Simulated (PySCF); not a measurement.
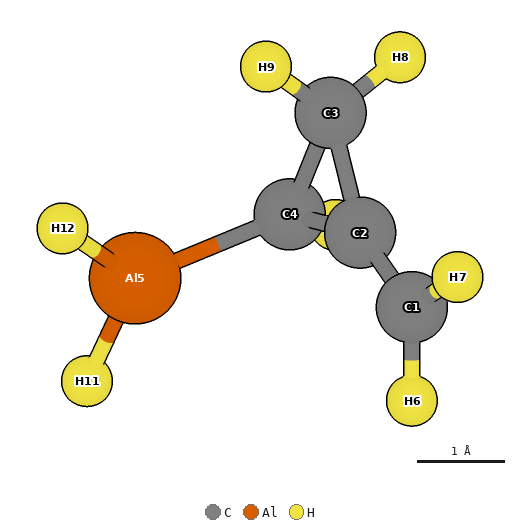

**Figure 1.** The input geometry of run A (ball-and-stick view, seen at a tilt; atoms are numbered from 1 in the order of the input). Sticks mark near contacts. Bond lengths as drawn: Al–C 1.94 Å, Al–H 1.59 Å, C–C 1.33 to 1.54 Å and C–H 1.09 to 1.10 Å.

**What a change does: NMR shielding calculation on C4H7Al**

System: C4H7Al.
Method of run A: GIAO HF/pcSseg-2 NMR shielding, non-relativistic, gas phase (PySCF 2.14.0).

The geometry comes from this level: PBE0-D3(BJ)/def2-SVP. Text and figures count atoms from 1; the logs count them from 0 in places.

### The input, run A
```
{"job": {"kind": "nmr", "xc": "HF", "basis": "pcSseg-2", "pop": false}, "charge": 0, "multiplicity": 1}
C     -1.282078     1.447281    -0.119639
C     -0.756038     0.230710    -0.058500
C     -0.735495    -1.082546     0.564720
C      0.248015    -0.721472    -0.567912
Al     2.026592    -0.093625    -0.099912
H     -0.936112     2.180838    -0.854093
H     -2.091797     1.744824     0.552611
H     -1.550272    -1.772154     0.317687
H     -0.346857    -1.195401     1.584291
H      0.037266    -1.161366    -1.551653
H      3.095492     0.266389    -1.221855
H      2.330618     0.127962     1.445824
```

The first line tells a small driver script what to run in PySCF; the rest is the geometry in Å.

Launched with:
```bash
OMP_NUM_THREADS=1 python <driver script> task.json out
```

Hardware: 1 CPU thread, shared host.

### Output (run A)
```
final grid: 94328 points
cycle   1  E = -397.3747954456  dE =  9.153e-01  |g| = 3.716e-01  |ddm| = 2.487e+00
cycle   2  E = -397.4293321516  dE = -5.454e-02  |g| = 1.161e-01  |ddm| = 5.319e-01
cycle   3  E = -397.4341161470  dE = -4.784e-03  |g| = 5.543e-02  |ddm| = 2.241e-01
cycle   4  E = -397.4350230962  dE = -9.069e-04  |g| = 1.094e-02  |ddm| = 6.221e-02
cycle   5  E = -397.4350605254  dE = -3.743e-05  |g| = 2.670e-03  |ddm| = 1.673e-02
cycle   6  E = -397.4350655229  dE = -4.998e-06  |g| = 1.055e-03  |ddm| = 7.705e-03
cycle   7  E = -397.4350662438  dE = -7.208e-07  |g| = 3.456e-04  |ddm| = 3.239e-03
cycle   8  E = -397.4350663298  dE = -8.600e-08  |g| = 9.424e-05  |ddm| = 1.249e-03
cycle   9  E = -397.4350663368  dE = -6.970e-09  |g| = 3.315e-05  |ddm| = 2.906e-04
cycle  10  E = -397.4350663375  dE = -7.277e-10  |g| = 1.103e-05  |ddm| = 7.965e-05
converged SCF energy = -397.4350663375

GIAO shielding tensors (ppm)
atom      isotropic    diamagn.    paramagn.     s11        s22        s33       span
  0 C       84.762     257.175    -172.413    -26.526    109.290    171.521    198.047
  1 C       48.397     249.565    -201.168    -59.642     -0.743    205.575    265.216
  2 C      187.192     245.548     -58.356    161.570    175.517    224.489     62.919
  3 C      192.409     254.603     -62.194    154.210    186.772    236.245     82.036
  4 Al     358.394     791.296    -432.902    322.280    359.767    393.134     70.854
  5 H       26.333      32.318      -5.985     23.749     24.077     31.175      7.426
  6 H       26.088      31.210      -5.122     23.491     23.882     30.891      7.399
  7 H       30.368      29.286       1.083     25.143     26.161     39.800     14.657
  8 H       30.557      30.384       0.173     25.127     27.055     39.488     14.361
  9 H       31.280      31.472      -0.192     25.741     26.816     41.283     15.542
 10 H       26.950      28.778      -1.828     24.319     24.833     31.697      7.377
 11 H       27.595      29.233      -1.638     24.859     26.044     31.882      7.023
```

Run B used a changed input.

### The two runs side by side

| quantity | run A | run B |
| --- | --- | --- |
| outcome | converged | converged |
| total energy (hartree) | −397.435066 | −398.935286 |
| HOMO (eV) | −9.56 | −6.02 |
| LUMO (eV) | 1.17 | −1.80 |
| dipole moment (D) | 0.86 | 0.85 |
| shielding of C1 (ppm) | 84.8 | 77.6 |
| shielding of C3 (ppm) | 187.2 | 171.9 |
| shielding of C4 (ppm) | 192.4 | 173.5 |
| shielding of Al5 (ppm) | 358.4 | 327.6 |
| shielding of H9 (ppm) | 30.6 | 29.8 |
| shielding of H10 (ppm) | 31.3 | 30.0 |
| shielding of H11 (ppm) | 26.9 | 26.0 |
| SCF iterations | 10 | 16 |
| basis functions | 285 | 285 |
| wall time (shared host) | 26 s | 57 s |

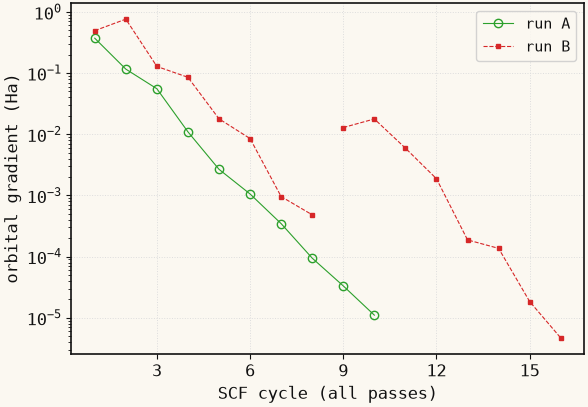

**Figure 2.** Convergence of the two runs: orbital gradient against the SCF cycle. A break in a curve parts two SCF passes (coarse and final grid). Run A takes 10 cycles in all, and run B takes 16.

What was changed in the input?

The change (lines with − go, lines with + come):
```diff
-"xc": "HF"
+"xc": "OPBE"
```

The total energies belong to different methods, so their difference says nothing on which is more stable or more accurate. The HOMO goes from −9.56 to −6.02 eV. The LUMO goes from 1.17 to −1.80 eV. Of all shieldings, the largest change is that of Al5, by −30.7 ppm. The method changes from HF to OPBE. Exact exchange removes part of the self-interaction error of semilocal functionals, which pushes filled and empty levels apart. The SCF takes 16 iterations against 10.

### Output (run B)
```
coarse grid: 10312 points
cycle   1  E = -398.8661966744  dE =  3.308e-01  |g| = 4.939e-01  |ddm| = 2.602e+00
cycle   2  E = -398.7661734672  dE =  1.000e-01  |g| = 7.615e-01  |ddm| = 1.189e+00
cycle   3  E = -398.9331134945  dE = -1.669e-01  |g| = 1.284e-01  |ddm| = 8.326e-01
cycle   4  E = -398.9356958734  dE = -2.582e-03  |g| = 8.531e-02  |ddm| = 1.525e-01
cycle   5  E = -398.9375738879  dE = -1.878e-03  |g| = 1.786e-02  |ddm| = 7.339e-02
cycle   6  E = -398.9376591402  dE = -8.525e-05  |g| = 8.504e-03  |ddm| = 2.742e-02
cycle   7  E = -398.9376781114  dE = -1.897e-05  |g| = 9.566e-04  |ddm| = 8.585e-03
cycle   8  E = -398.9376782816  dE = -1.702e-07  |g| = 4.818e-04  |ddm| = 1.385e-03
final grid: 94328 points
cycle   9  E = -398.9352550115  dE = -2.183e-04  |g| = 1.287e-02  |ddm| = 1.195e-01
cycle  10  E = -398.9352017842  dE =  5.323e-05  |g| = 1.778e-02  |ddm| = 2.225e-02
cycle  11  E = -398.9352774630  dE = -7.568e-05  |g| = 5.924e-03  |ddm| = 1.694e-02
cycle  12  E = -398.9352854343  dE = -7.971e-06  |g| = 1.873e-03  |ddm| = 4.707e-03
cycle  13  E = -398.9352864149  dE = -9.806e-07  |g| = 1.873e-04  |ddm| = 1.623e-03
cycle  14  E = -398.9352864193  dE = -4.438e-09  |g| = 1.362e-04  |ddm| = 3.644e-04
cycle  15  E = -398.9352864242  dE = -4.903e-09  |g| = 1.839e-05  |ddm| = 1.444e-04
cycle  16  E = -398.9352864243  dE = -8.720e-11  |g| = 4.674e-06  |ddm| = 2.320e-05
converged SCF energy = -398.9352864243

GIAO shielding tensors (ppm)
atom      isotropic    diamagn.    paramagn.     s11        s22        s33       span
  0 C       77.596     259.091    -181.496    -17.146     88.833    161.100    178.246
  1 C       47.766     258.708    -210.942    -37.918     -3.357    184.574    222.492
  2 C      171.907     252.253     -80.345    148.125    161.840    205.757     57.633
  3 C      173.522     256.174     -82.653    132.015    173.065    215.485     83.470
  4 Al     327.647     794.604    -466.957    285.423    319.330    378.189     92.766
  5 H       25.676      31.745      -6.068     23.412     23.917     29.700      6.288
  6 H       25.434      30.324      -4.890     23.126     23.832     29.343      6.217
  7 H       29.667      28.915       0.752     24.789     26.093     38.120     13.332
  8 H       29.776      30.425      -0.649     24.725     26.928     37.675     12.950
  9 H       30.017      30.953      -0.936     24.959     26.258     38.835     13.876
 10 H       26.042      28.895      -2.852     23.435     24.185     30.507      7.072
 11 H       26.826      29.608      -2.782     24.493     25.279     30.707      6.214
```

Hardware used for the timed runs behind this: one thread of Arm Neoverse V1. The machines were shared with other jobs.
